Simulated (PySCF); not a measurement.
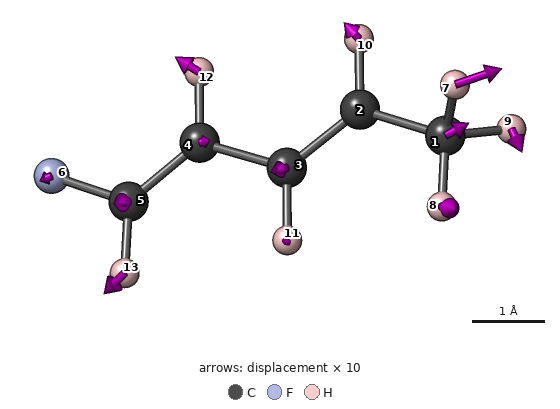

A relaxation of C$_{5}$H$_{7}$F. The starting structure is drawn; purple arrows show the displacements, 10 times their true length. The two geometries are superimposed by the best rigid fit.

The picture is a ball-and-stick view, seen at a tilt.

The start comes from GFN2-xTB. Its atoms were then displaced at random by about 0.01 Å.

Method: PySCF, PBE0-D3(BJ)/def2-SVP geometry optimisation, gas phase. 

> Atoms of which element are displaced furthest, and by how much?

Hydrogen: up to 0.070 Å, against 0.039 Å for carbon.

> What did the optimiser do to the structure, and how much energy did it gain?

Over 10 geometry steps the energy falls by 4.64 kcal/mol. The largest move after the best rigid fit is that of H7, 0.070 Å. Largest moves by element: H 0.070 Å, C 0.039 Å, F 0.020 Å. Some distances before and after: C1–H8 1.056 → 1.100 Å, C3–C4 1.492 → 1.450 Å, C4–C5 1.299 → 1.336 Å, C1–H9 1.131 → 1.104 Å. Bond angles that change, for instance: C5–C4–H12 121.7° → 117.9°, C3–C4–H12 115.6° → 118.7°, H7–C1–H8 110.4° → 108.1°. Cost: 47 s on 1 thread of Arm Neoverse V2, with other jobs on the host.
